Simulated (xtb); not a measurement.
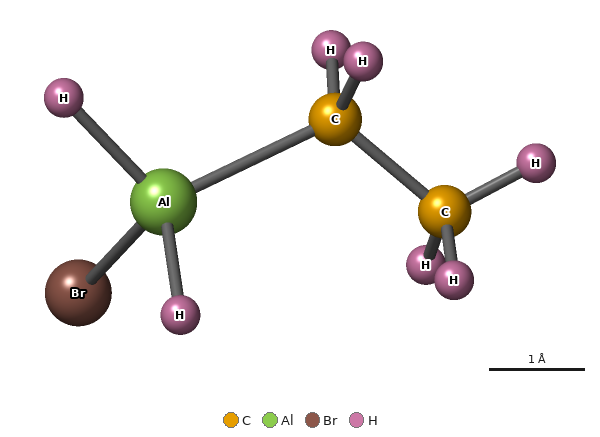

Figure 1. The structure as given in the input (ball-and-stick view, seen at a tilt). Sticks mark near contacts.

## Single-point calculation of C$_{2}$H$_{7}$AlBr (charge −1)

System: C$_{2}$H$_{7}$AlBr, charge −1.
Method: GFN1-xTB (xtb 6.7.1 later snapshot).

The run did not end well. The geometry comes from this level: GFN2-xTB.

The input (geom.xyz):
```
11

C     -0.484740     1.370390     0.374700
C     -0.329140    -0.123620     0.687340
Al     0.771990    -1.205030    -0.663770
Br    -0.404370    -1.437670    -2.638530
H      0.494380     1.825820     0.216690
H     -0.986410     1.920560     1.180470
H     -1.065340     1.511830    -0.538160
H      0.175450    -0.206980     1.668990
H     -1.338700    -0.533430     0.874840
H      2.122460    -0.439770    -1.042420
H      1.044420    -2.682090    -0.120150
```

Machine: 1 thread of Arm Neoverse V1, 24 GiB of memory available, shared host.

Launched with:
```bash
xtb geom.xyz --chrg -1 --sp --iterations 8 --gfn 1 | tee out.txt
```

What the program printed:
```
* xtb version 6.7.1
   ID    Z sym.   atoms
    1    6 C      1, 2
    2   13 Al     3
    3   35 Br     4
    4    1 H      5-11

           -------------------------------------------------
          |                Calculation Setup                |
           -------------------------------------------------

          program call               : xtb geom.xyz --chrg -1 --sp --iterations 8 --gfn 1
          coordinate file            : geom.xyz
          omp threads                :                     1

           -------------------------------------------------
          |                 G F N 1 - x T B                 |
           -------------------------------------------------

      * Hamiltonian:
        H0-scaling (s, p, d)           1.850000    2.250000    2.000000
        zeta-weighting                 0.000000
      * Dispersion:
        s8                             2.400000
        a1                             0.630000
        a2                             5.000000
        s9                             0.000000
      * Repulsion:
        kExp                           1.500000
        rExp                           1.000000
      * Coulomb:
        alpha                          2.000000
        third order                    atomic
        anisotropic                    false
      * Halogen bond correction:
        rad-scale                      1.300000
        damping                        0.440000

          ...................................................
          :                      SETUP                      :
          :.................................................:
          :  # basis functions                  42          :
          :  # atomic orbitals                  40          :
          :  # shells                           24          :
          :  # electrons                        26          :
          :  # halogen bonds                     0          :
          :  max. iterations                     8          :
          :  Hamiltonian                  GFN1-xTB          :
          :  restarted?                      false          :
          :  GBSA solvation                  false          :
          :  PC potential                    false          :
          :  electronic temp.          300.0000000     K    :
          :  accuracy                    1.0000000          :
          :  -> integral cutoff          0.2500000E+02      :
          :  -> integral neglect         0.1000000E-07      :
          :  -> SCF convergence          0.1000000E-05 Eh   :
          :  -> wf. convergence          0.2000000E-04 e    :
          :  Broyden damping             0.4000000          :
          :  net charge                         -1          :
          :  unpaired electrons                  0          :
          ...................................................

 iter      E             dE          RMSdq      gap      omega  full diag
   1    -12.2558313 -0.122558E+02  0.110E+01    1.64       0.0  T
   2    -12.7450478 -0.489216E+00  0.577E+00    0.95       1.0  T
   3    -13.5716252 -0.826577E+00  0.345E+00    6.39       1.0  T
   4    -13.5763036 -0.467844E-02  0.198E+00    6.16       1.0  T
   5    -13.5761862  0.117396E-03  0.132E-01    6.08       1.0  T
   6    -13.5763393 -0.153057E-03  0.135E-02    6.12       2.2  T
   7    -13.5763414 -0.208769E-05  0.513E-03    6.13       5.9  T
   8    -13.5763414 -0.930549E-07  0.860E-04    6.13      35.0  T

   *** convergence criteria cannot be satisfied within 8 iterations ***

         #    Occupation            Energy/Eh            Energy/eV
      -------------------------------------------------------------
         1        2.0000           -0.4875095             -13.2658
       ...           ...                  ...                  ...
         7        2.0000           -0.3024254              -8.2294
         8        2.0000           -0.2908528              -7.9145
         9        2.0000           -0.2477714              -6.7422
        10        2.0000           -0.2394008              -6.5144
        11        2.0000           -0.2334210              -6.3517
        12        2.0000           -0.2175652              -5.9202
        13        2.0000           -0.1998703              -5.4387 (HOMO)
        14                          0.0253350               0.6894 (LUMO)
        15                          0.0508734               1.3843
        16                          0.0676518               1.8409
        17                          0.0765110               2.0820
        18                          0.0915643               2.4916
       ...                                ...                  ...
        40                          1.2744843              34.6805
      -------------------------------------------------------------
                  HL-Gap            0.2252053 Eh            6.1281 eV
             Fermi-level           -0.0872677 Eh           -2.3747 eV

 SCC (total)                   0 d,  0 h,  0 min,  0.008 sec
 SCC setup                      ...        0 min,  0.000 sec (  0.977%)
 Dispersion                     ...        0 min,  0.000 sec (  0.422%)
 classical contributions        ...        0 min,  0.000 sec (  0.111%)
 integral evaluation            ...        0 min,  0.002 sec ( 24.240%)
 iterations                     ...        0 min,  0.002 sec ( 28.026%)
 molecular gradient             ...        0 min,  0.004 sec ( 44.215%)
 printout                       ...        0 min,  0.000 sec (  1.826%)

########################################################################
[ERROR] Program stopped due to fatal error
-3- Single point calculation terminated
-2- xtb_calculator_singlepoint: Electronic structure method terminated
-1- scf: Self consistent charge iterator did not converge
########################################################################
```

Standard error:
```
ERROR STOP
Error termination. Backtrace:
abnormal termination of xtb
```

Outcome:

- outcome: not converged
- electrons treated: 26
- basis functions: 42
- HOMO: −5.44 eV
- LUMO: 0.69 eV
- peak memory: 0.074 GiB

What went wrong:

Settings chosen away from the usual ones: method = gfn1-xtb; task = energy; x = {"max_iter": 8}. The run did not converge. Its last values are not results.

Timing: the xtb run behind this (11 atoms in its input) lasted 0.03 s of wall time on one thread of Arm Neoverse V1. The machine was shared with other jobs, which can slow a run.
